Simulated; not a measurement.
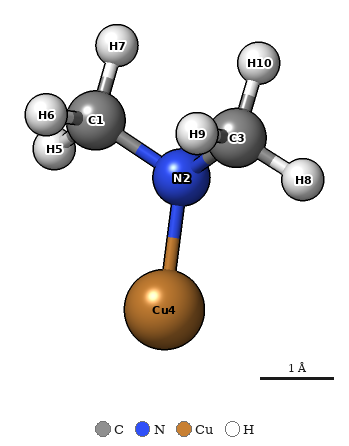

Figure 1. The structure (ball-and-stick view, seen at a tilt; atoms are numbered from 1 in the order of the input). Sticks mark near contacts.

**C₂H₆CuN: one change and its effect**

System: C₂H₆CuN, SMILES C[N](C)[Cu].
Method of run 1: RKS wB97M-V/def2-SVP.

The geometry comes from this level: PBE0-D4/def2-TZVP. Text and figures count atoms from 1; the logs count them from 0 in places.

Input, run 1:
```yaml
crystal:
  periodic: [false, false, false]
  atoms:
    - {symbol: C, position_ang: [-0.202962, 1.019330, -0.586969]}
    - {symbol: N, position_ang: [-0.357381, -0.400304, -0.391549]}
    - {symbol: C, position_ang: [0.575026, -0.876560, 0.599001]}
    - {symbol: Cu, position_ang: [-2.084209, -1.008787, -0.231486]}
    - {symbol: H, position_ang: [-0.888398, 1.386814, -1.354669]}
    - {symbol: H, position_ang: [-0.351421, 1.630651, 0.321185]}
    - {symbol: H, position_ang: [0.822682, 1.229500, -0.936137]}
    - {symbol: H, position_ang: [0.483652, -1.956773, 0.736917]}
    - {symbol: H, position_ang: [0.481377, -0.398779, 1.590692]}
    - {symbol: H, position_ang: [1.604730, -0.676293, 0.256014]}
basis:
  gaussian: {orbitals: def2-SVP}
hamiltonian: {xc: {name: wB97M-V}}
output: {orbitals: {seedname: orbitals}}
```

Hardware: 4 CPU threads, shared host.

Output (run 1):
```
Functional definition: wB97M-V
  parameter omega = 0.3/bohr
  parameter cx = 0.15
  parameter cx01 = 1.007
  parameter cx10 = 0.259
  parameter css00 = 0.443
  parameter css04 = -1.437
  parameter css10 = -4.535
  parameter css20 = -3.390
  parameter css43 = 4.278
  parameter cos00 = 1.000
  parameter cos10 = 1.358
  parameter cos20 = 2.924
  parameter cos21 = -8.812
  parameter cos60 = -1.390
  parameter cos61 = 9.142
  parameter b = 6.0
  parameter c = 0.01
  gx(w, u) = 1 - cx + cx01*u + cx10*w
  gss(w, u) = css00 + css04*u^4 + css10*w + css20*w^2 + css43*w^4*u^3
  gos(w, u) = cos00 + cos10*w + (cos20 + cos21*u)*w^2 + (cos60 + cos61*u)*w^6
  exchange = spin_sum(e_x_unif_sr(omega)*gx(b97_w, b97_u_x)) + cx*exact_x_sr(omega) + exact_x_lr(omega)
  correlation = spin_sum(e_c_pw_mod_same_spin*gss(b97_w, b97_u_same))
      + integral(e_c_pw_mod_opposite_spin*gos(b97_w_opposite, b97_u_opposite)) + vv10(b, c)
1092 factors; integrals over basis functions are off by at most 1.5e-3 eV
262 factors; integrals over basis functions are off by at most 1.0e-4 eV
mean field evaluation 1: about -48281.6284 eV, gradient 5.6e1 eV
mean field evaluation 2: about -48274.9590 eV, gradient 9.9e1 eV
mean field evaluation 4: about -48287.4869 eV, gradient 4.9e0 eV
mean field evaluation 8: about -48287.6842 eV, gradient 1.5e-1 eV
mean field evaluation 16: about -48287.6844 eV, gradient 7.6e-4 eV
mean field -48287.68440479 eV, -1774.5396713079 hartree, gradient 7.2e-5 eV, S^2 0.000000; 0 other end points of the search recorded, 0 dependent functions left out
reference -48287.68446062 eV, -1774.5396733597 hartree; 27, 27 occupied and 76, 76 virtual orbitals, 1092 factors
Total energy: -48287.68446062 eV, -1774.5396733597 hartree
```

For run 2 the input was changed thus:
```diff
-  gaussian: {orbitals: def2-SVP}
+  gaussian: {orbitals: "def2-QZVPP.json"}
```

How does run 2 compare with run 1?

The total energy of run 2 is 284.3 kcal/mol lower, which measures the change of settings and not a stability. The HOMO goes from −6.92 to −7.28 eV. The LUMO goes from −0.31 to −0.76 eV. The basis functions go from 103 to 451.

Output (run 2):
```
Functional definition: wB97M-V
  parameter omega = 0.3/bohr
  parameter cx = 0.15
  parameter cx01 = 1.007
  parameter cx10 = 0.259
  parameter css00 = 0.443
  parameter css04 = -1.437
  parameter css10 = -4.535
  parameter css20 = -3.390
  parameter css43 = 4.278
  parameter cos00 = 1.000
  parameter cos10 = 1.358
  parameter cos20 = 2.924
  parameter cos21 = -8.812
  parameter cos60 = -1.390
  parameter cos61 = 9.142
  parameter b = 6.0
  parameter c = 0.01
  gx(w, u) = 1 - cx + cx01*u + cx10*w
  gss(w, u) = css00 + css04*u^4 + css10*w + css20*w^2 + css43*w^4*u^3
  gos(w, u) = cos00 + cos10*w + (cos20 + cos21*u)*w^2 + (cos60 + cos61*u)*w^6
  exchange = spin_sum(e_x_unif_sr(omega)*gx(b97_w, b97_u_x)) + cx*exact_x_sr(omega) + exact_x_lr(omega)
  correlation = spin_sum(e_c_pw_mod_same_spin*gss(b97_w, b97_u_same))
      + integral(e_c_pw_mod_opposite_spin*gos(b97_w_opposite, b97_u_opposite)) + vv10(b, c)
1481 factors; their error is unknown
359 factors; integrals over basis functions are off by at most 3.3e-5 eV
mean field evaluation 1: about -48291.4212 eV, gradient 7.5e1 eV
mean field evaluation 2: about -48271.1015 eV, gradient 1.8e2 eV
mean field evaluation 4: about -48299.7669 eV, gradient 1.0e1 eV
mean field evaluation 8: about -48299.9098 eV, gradient 2.7e-1 eV
mean field evaluation 16: about -48300.0139 eV, gradient 1.7e-3 eV
mean field -48300.01390587 eV, -1774.9927721153 hartree, gradient 5.5e-5 eV, S^2 0.000000; 0 other end points of the search recorded, 0 dependent functions left out
reference -48300.01397576 eV, -1774.9927746837 hartree; 27, 27 occupied and 424, 424 virtual orbitals, 1481 factors
Total energy: -48300.01397576 eV, -1774.9927746837 hartree
```

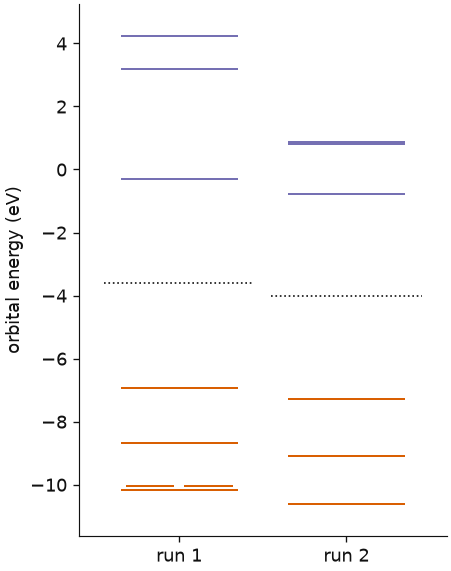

Figure 2. The five highest filled and three lowest empty orbital energies of the two runs; the dotted lines part filled from empty levels. The HOMO–LUMO gap is 6.61 eV in run 1 and 6.51 eV in run 2.

The two runs side by side:

| quantity | run 1 | run 2 |
| --- | --- | --- |
| outcome | converged | converged |
| total energy (hartree) | −1774.539673 | −1774.992775 |
| HOMO (eV) | −6.92 | −7.28 |
| LUMO (eV) | −0.31 | −0.76 |
| basis functions | 103 | 451 |
| wall time (shared host) | 5.5 s | 22 s |
